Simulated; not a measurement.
# C₃H₉Co: single-point calculation

C₃H₉Co, SMILES [CH3][Co]([CH3])[CH3], computed with CCSDT(Q)/B/ANO-RCC-MB, RHF, sfX2C.

The geometry comes from this level: GFN2-xTB.

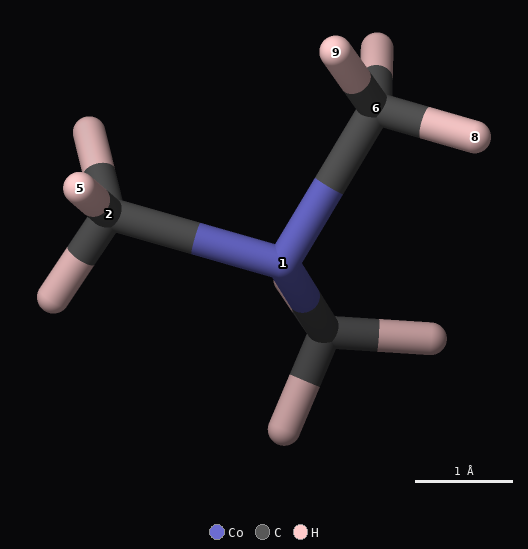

The structure as given in the input (stick view, seen at a tilt; atoms are numbered from 1 in the order of the input). Sticks mark near contacts. Bond lengths as drawn: C–Co 1.88 Å and C–H 1.09 to 1.10 Å.

Input file
```yaml
crystal:
  periodic: [false, false, false]
  atoms:
    - symbol: Co
      position_ang: [0.000190, -0.008200, -0.764700]
    - symbol: C
      position_ang: [1.720600, -0.011410, -0.016810]
    - symbol: H
      position_ang: [2.168650, -0.992860, -0.193740]
    - symbol: H
      position_ang: [1.781710, 0.217080, 1.043970]
    - symbol: H
      position_ang: [2.280830, 0.746250, -0.577390]
    - symbol: C
      position_ang: [-0.850630, 1.495260, -0.033280]
    - symbol: H
      position_ang: [-1.071120, 1.450120, 1.029950]
    - symbol: H
      position_ang: [-1.791030, 1.593570, -0.588410]
    - symbol: H
      position_ang: [-0.225710, 2.370870, -0.228230]
    - symbol: C
      position_ang: [-0.869970, -1.484380, -0.001160]
    - symbol: H
      position_ang: [-1.942420, -1.383980, -0.188260]
    - symbol: H
      position_ang: [-0.711220, -1.635190, 1.063370]
    - symbol: H
      position_ang: [-0.489880, -2.357130, -0.545320]
basis:
  gaussian:
    orbitals: ANO-RCC-MB.json
total_charge: 0
accuracy: high
output:
  orbitals: {seedname: orbitals}
correlation:
  method: ccsdt_q_b
  electrons: outside_noble_gas
```

Hardware: 1 thread of Intel Xeon @ 2.70GHz, 189 GiB of memory available, shared host.

Run as:
```bash
dft run input.yaml --threads 1 --pin off --max-ram 3480MiB --events-out events.jsonl --progress --plain --runs-dir runs
```

Log
```
Functional definition: HF
  name "HF"
  exchange = exact_x
  correlation = 0
1026 factors; integrals over basis functions are off by at most 3.2e-9 eV
mean field evaluation 1: about -41063.4741 eV, gradient 9.1e1 eV
mean field evaluation 2: about -41063.7220 eV, gradient 9.0e1 eV
mean field evaluation 4: about -41090.9556 eV, gradient 6.4e1 eV
mean field evaluation 8: about -41099.7795 eV, gradient 3.7e-1 eV
mean field evaluation 16: about -41099.7392 eV, gradient 3.0e-8 eV
mean field evaluation 32: about -41078.6336 eV, gradient 3.9e1 eV
mean field evaluation 64: about -41082.3536 eV, gradient 5.0e1 eV
mean field evaluation 96: about -40890.3568 eV, gradient 2.8e2 eV
mean field evaluation 128: about -41086.1855 eV, gradient 2.3e1 eV
mean field evaluation 160: about -41077.7376 eV, gradient 8.6e0 eV
mean field evaluation 192: about -41093.8491 eV, gradient 1.5e0 eV
mean field evaluation 224: about -41092.5583 eV, gradient 2.1e1 eV
mean field evaluation 256: about -41087.1115 eV, gradient 5.7e1 eV
mean field evaluation 288: about -41089.7882 eV, gradient 2.3e1 eV
mean field -41099.73916497 eV, -1510.3875559089 hartree, gradient 2.9e-8 eV, S^2 0.000000; 0 other end points of the search recorded, 0 dependent functions left out; unrestricted orbitals would lower it
12 core orbitals not correlated: weight in the atoms' cores, before any rotation towards them, 1.000 or more for the frozen orbitals, at most 0.000 for the correlated occupied ones
reference -41099.73916497 eV, -1510.3875559089 hartree; 15, 15 occupied and 15, 15 virtual orbitals, 1026 factors
second order -7.35450572 eV of doubles, -0.00000000 eV of singles
cycle   1  -8.21177675 eV  change   -8.6e-1 eV  update   1.9e-1
cycle   2  -9.00877764 eV  change   -8.0e-1 eV  update   1.1e-1
cycle   3  -9.68320329 eV  change   -6.7e-1 eV  update   5.4e-2
cycle   4  -9.72445730 eV  change   -4.1e-2 eV  update   2.1e-2
cycle   5  -9.73585503 eV  change   -1.1e-2 eV  update   1.4e-2
cycle   6  -9.75664463 eV  change   -2.1e-2 eV  update   7.9e-3
cycle   7  -9.76942031 eV  change   -1.3e-2 eV  update   5.0e-3
cycle   8  -9.76737351 eV  change    2.0e-3 eV  update   2.6e-3
cycle   9  -9.76885561 eV  change   -1.5e-3 eV  update   1.6e-3
cycle  10  -9.77116778 eV  change   -2.3e-3 eV  update   9.1e-4
cycle  11  -9.77118015 eV  change   -1.2e-5 eV  update   6.0e-4
cycle  12  -9.77141854 eV  change   -2.4e-4 eV  update   4.1e-4
cycle  13  -9.77071667 eV  change    7.0e-4 eV  update   2.9e-4
cycle  14  -9.77033768 eV  change    3.8e-4 eV  update   2.0e-4
cycle  15  -9.77043554 eV  change   -9.8e-5 eV  update   1.5e-4
cycle  16  -9.77056082 eV  change   -1.3e-4 eV  update   1.1e-4
cycle  17  -9.77063418 eV  change   -7.3e-5 eV  update   7.1e-5
cycle  18  -9.77063847 eV  change   -4.3e-6 eV  update   5.3e-5
cycle  19  -9.77062367 eV  change    1.5e-5 eV  update   4.0e-5
cycle  20  -9.77062887 eV  change   -5.2e-6 eV  update   2.8e-5
cycle  21  -9.77069353 eV  change   -6.5e-5 eV  update   1.8e-5
cycle  22  -9.77071670 eV  change   -2.3e-5 eV  update   1.2e-5
cycle  23  -9.77073431 eV  change   -1.8e-5 eV  update   9.1e-6
cycle  24  -9.77072856 eV  change    5.8e-6 eV  update   6.6e-6
cycle  25  -9.77071730 eV  change    1.1e-5 eV  update   4.2e-6
cycle  26  -9.77071300 eV  change    4.3e-6 eV  update   2.9e-6
cycle  27  -9.77071025 eV  change    2.8e-6 eV  update   2.0e-6
cycle  28  -9.77071063 eV  change   -3.8e-7 eV  update   1.5e-6
cycle  29  -9.77070994 eV  change    6.9e-7 eV  update   1.1e-6
cycle  30  -9.77071002 eV  change   -8.3e-8 eV  update   8.2e-7
cycle  31  -9.77070932 eV  change    7.0e-7 eV  update   6.4e-7
cycle  32  -9.77071006 eV  change   -7.4e-7 eV  update   5.0e-7
cycle  33  -9.77071039 eV  change   -3.3e-7 eV  update   3.7e-7
cycle  34  -9.77071088 eV  change   -4.9e-7 eV  update   2.7e-7
cycle  35  -9.77071101 eV  change   -1.3e-7 eV  update   1.8e-7
cycle  36  -9.77071102 eV  change   -2.0e-9 eV  update   1.4e-7
cycle  37  -9.77071105 eV  change   -3.5e-8 eV  update   1.1e-7
cycle  38  -9.77071103 eV  change    1.7e-8 eV  update   8.3e-8
cycle  39  -9.77071100 eV  change    3.2e-8 eV  update   6.7e-8
cycle  40  -9.77071101 eV  change   -1.3e-8 eV  update   4.6e-8
cycle  41  -9.77071099 eV  change    2.7e-8 eV  update   3.3e-8
cycle  42  -9.77071097 eV  change    1.4e-8 eV  update   1.9e-8
cycle  43  -9.77071096 eV  change    1.1e-8 eV  update   1.3e-8
cycle  44  -9.77071095 eV  change    1.1e-8 eV  update   8.6e-9
cycle  45  -9.77071095 eV  change   1.5e-10 eV  update   5.3e-9
cycle  46  -9.77071096 eV  change   -3.8e-9 eV  update   3.5e-9
cycle  47  -9.77071096 eV  change   -2.2e-9 eV  update   2.5e-9
perturbative correction -0.02001861 eV, -0.0007356704 hartree
Total energy: -41109.52989454 eV, -1510.7473585842 hartree
Relativity: scalar
```

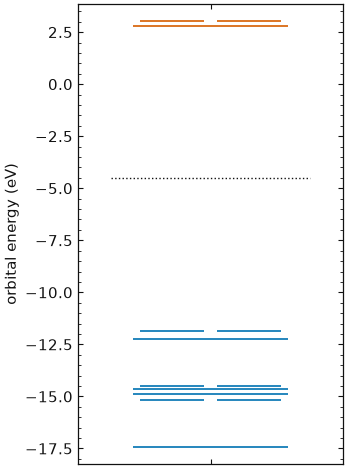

Orbital energies near the frontier (SCF reference); the dotted line parts filled from empty levels, and levels within 0.02 eV of each other stand side by side. Highest filled −11.84 eV, lowest empty 2.81 eV, 14.65 eV apart.

Key numbers

| quantity | value |
| --- | --- |
| outcome | converged |
| total energy | −1510.747359 hartree |
| SCF energy | −1510.387556 hartree |
| MP2 energy | −1510.657829 hartree |
| correlation energy | −0.359803 hartree |
| basis functions | 42 |
| T1 diagnostic | 0.030 |
| SCF solution under orbital rotations | stable within restricted orbitals |
| HOMO of the SCF reference | −11.84 eV |
| LUMO of the SCF reference | 2.81 eV |
| wall time | 72 s |
| peak memory | 0.68 GiB |
